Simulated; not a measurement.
## SiH3S (SMILES [SiH2]S): methods side by side

SiH3S: 5 atoms, total charge 0, spin state doublet. As SMILES, `[SiH2]S`. The coordinates come from a PBE0-D4/def2-TZVP relaxation. This is one conformer, not always the lowest.

Each level gives the vertical energy of the quartet above the doublet (eV). The values are calculated.

```
           level                    kind  program  value (eV)  less FCI/STO-3G  CPU time (all runs)
      UHF/STO-3G            Hartree–Fock  unnamed        7.71            -0.46               0.29 s
   USVWN5/STO-3G                     LDA  unnamed        8.34            +0.17                1.6 s
 U-revPBE/STO-3G                     GGA  unnamed        8.12            -0.05                3.2 s
U-r2SCAN0/STO-3G         hybrid meta-GGA  unnamed        8.11            -0.06                7.5 s
U-wB97M-V/STO-3G  range-separated hybrid  unnamed        8.38            +0.21                 29 s
  UB2PLYP/STO-3G           double hybrid  unnamed        8.22            +0.05                3.3 s
     UMP2/STO-3G     perturbation theory  unnamed        8.10            -0.07                0.3 s
UCCSDT(Q)/STO-3G   coupled cluster or CI  unnamed        8.17             0.00                1.3 s
      FCI/STO-3G      exact in the basis  unnamed        8.17             0.00                2.4 s
```

FCI/STO-3G is exact within its basis and frozen core, so for wave-function methods in that basis the difference is their error; functionals converge differently with the basis, so for them it is only a difference. The values span 7.71 to 8.38 eV. All rows use very small basis sets, so even the best lies far from the true value. Times are those of the runs behind each value, whatever else they computed, on shared processors: orders of magnitude only.

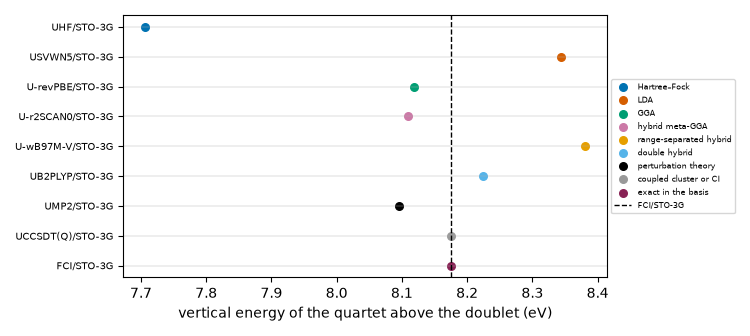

The values of the table, level by level.

Timing: 18 timed runs behind this (inputs of 5 atoms) needed 0.14 to 16 s of wall time each (median 1.1 s), on one thread of Intel Xeon Platinum 8488C (Sapphire Rapids). Launch command of the longest: `dft run in.yaml --threads 1 --pin off --max-ram 2610MiB --events-out events.jsonl --progress --plain --runs-dir runs`. The hosts were shared, so the times are rough. The program was a development build.
